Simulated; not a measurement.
GaH2N···NH3

The calculation's input:

```
crystal:
  periodic: [false, false, false]
  atoms:
    - { symbol: Ga, position_ang: [-0.810448, -0.78064, 0.853335] }
    - { symbol: H, position_ang: [1.836001, -0.079053, 1.284171] }
    - { symbol: "N", position_ang: [2.103465, 0.222599, 0.32292] }
    - { symbol: H, position_ang: [1.954414, -0.582702, -0.298402] }
    - { symbol: H, position_ang: [1.446138, 0.962042, 0.044054] }
    - { symbol: "N", position_ang: [-1.283785, -0.047636, -0.826747] }
    - { symbol: H, position_ang: [-2.254957, -0.010777, -1.162166] }
    - { symbol: H, position_ang: [-0.672028, 0.316167, -1.566666] }
basis:
  gaussian: { orbitals: def2-SVP }
hamiltonian:
  xc: pbe
relax:
  f_tol: 0.03
  max_steps: 50
output:
  orbitals: {}
```

Command:

```sh
dft run input.yaml --threads 2 --pin off --max-ram 3072MiB --backend cpu --events-out ev --progress --plain --runs-dir out
```

The fields are those of the run's last geometry, not of the input's.

Method: RKS PBE/def2-SVP.

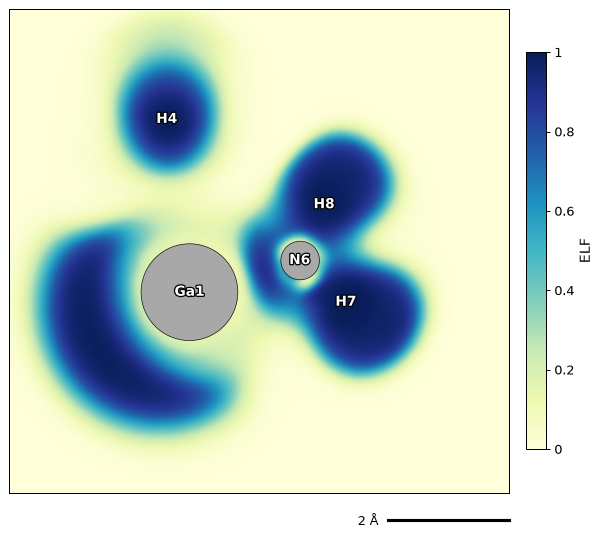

Figure 1. Electron localisation function on the plane of atoms Ga1, N6 and H7. Grey discs cover the atomic cores.

### Interpret the plot.

- Atoms in the plane: Ga, H and N.
- Ga–N (1.90 Å): the ELF peaks at about 0.90 in the valence shell of N, 0.6 Å from its nucleus, and is about 0.30 at the midpoint.
- N–H (1.03 Å): the ELF climbs to about 1 towards the hydrogen, as it does in any bond to H: an ordinary covalent bond to hydrogen.

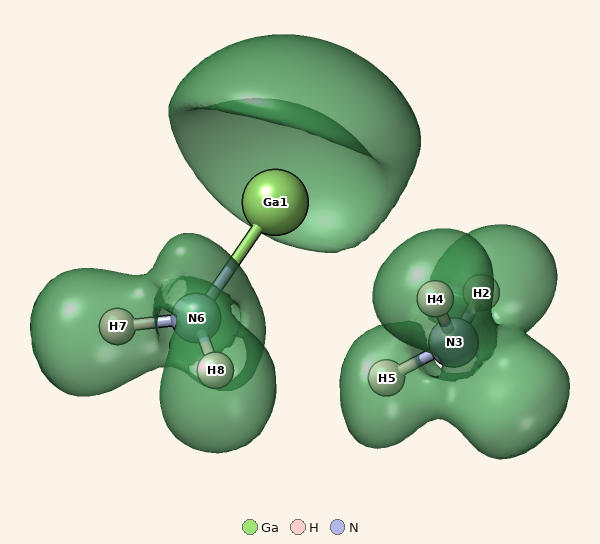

Figure 2. Isosurface of the ELF at 0.75 (green), seen at a tilt. Core shells and regions of very low density are left out.

### Describe the localisation domains.

The surface consists of one lobe on Ga, pointing away from the bonds (lone pairs) and two joined regions spread over several atoms (H, N), in which their bonds and any lone pairs are merged. Along the contacts the grid gives the following. Ga1···N3 (3.00 Å): the ELF dips to about 0.10 between them.

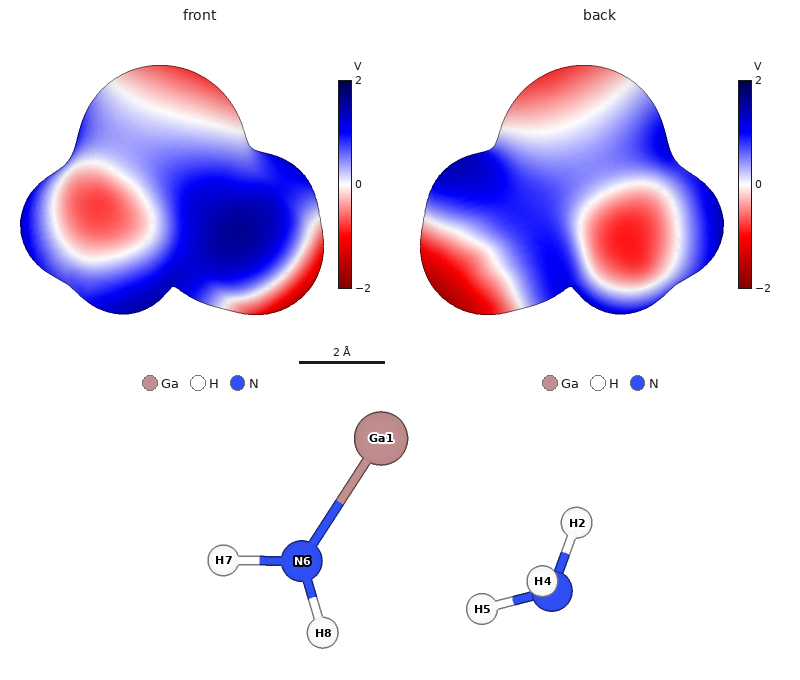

Figure 3. The molecular electrostatic potential painted on the density surface at 0.002 e/bohr³, seen from the front and from behind; red is negative and blue positive. The bare structure is drawn below in the same view.

### Which sites attract a positive test charge, and which a negative one?

A positive charge is drawn to the negative regions and a negative charge to the positive ones. The most negative region (about −1.6 V) lies over N3, the most positive (about +1.6 V) over H4. N3 is a likely acceptor of a hydrogen bond.

Time and hardware: the PBE/def2-SVP relaxation behind this (8 atoms in its input) took 15 s of wall time on 2 threads of Arm Neoverse V1, with a peak memory of 0.12 GiB. The host was shared, so the time is rough. The program was a development build.
